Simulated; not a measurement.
# W₂CO₂ MXene monolayer: how its atoms lie

W₂CO₂ MXene monolayer; a = 3.096 Å in the plane. The picture shows the structure after relaxing cell and atoms with PBE with D3(BJ) dispersion.

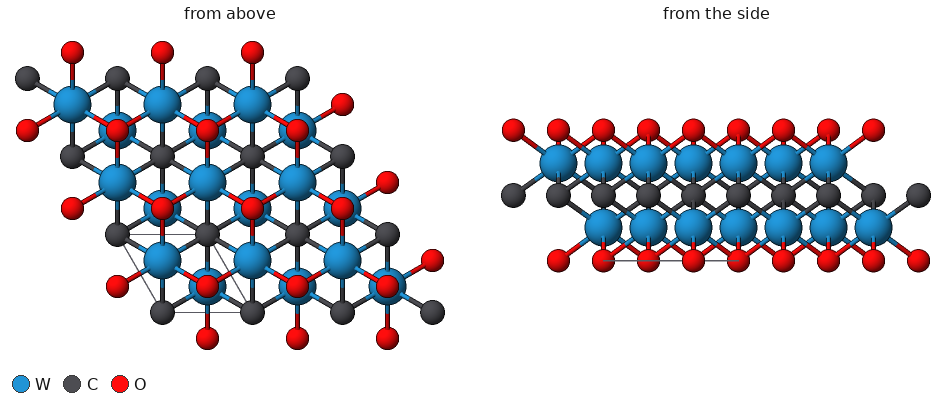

From bottom to top the planes hold O, W, C, W, O, and the layer measures 4.49 Å from the lowest to the highest nuclei. Around each W lie three C and three O, at the corners of an octahedron, 2.10–2.12 Å away. Seen from above, the upper and lower neighbours of W show at different places, turned by about 60°, which tells the octahedron from a prism.

The run (cell relaxation, PBE-D3(BJ), W2CO2, 5 atoms, k-mesh 12×12×1, cutoff 420 eV) took 26 s on 4 threads of Arm Neoverse V2, shared host.
